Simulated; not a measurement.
# NaFeSi₂O₆ glass before and after relaxation

A NaFeSi₂O₆ glass at 2.76 g/cm³. 150 atoms were melted at 4500 K with the pair potential of Pedone and co-workers (2006) and cooled to 300 K at 20 K/ps. After that cell and atoms were relaxed with PBE, which took the density from 2.76 to 2.88 g/cm³. The plots compare the cell that the potential left with the relaxed one, as smoothed shares.

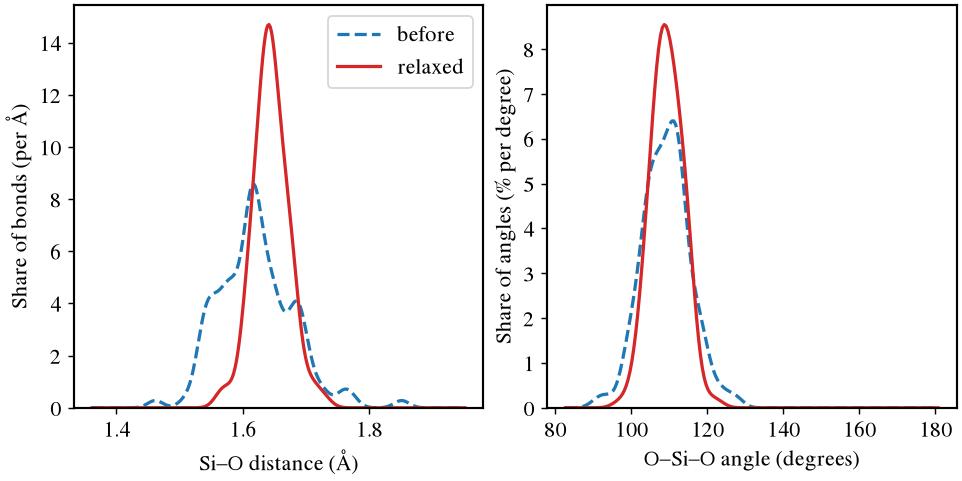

The mean Si–O bond goes from 1.621 to 1.644 Å, and its spread from 0.060 to 0.028 Å. The O–Si–O angles average 109.3° before and 109.4° after, with standard deviations of 6.2° and 4.1°. The relaxation frees 96 meV per atom; the start was a snapshot at 300 K, so about 39 meV of it is heat, and part of the first spread is thermal motion. No Si atom changes its number of O neighbours.

Values given without a source come from calculations.

Run times and hardware (PBE, spin-polarised, NaFeSi2O6, 150 atoms, k-mesh 1×1×1, cutoff 420 eV), all on 16 threads of Arm Neoverse V1, shared host:

| run | wall time |
| --- | --- |
| SCF | 1.7 min |
| cell relaxation | 25 min |
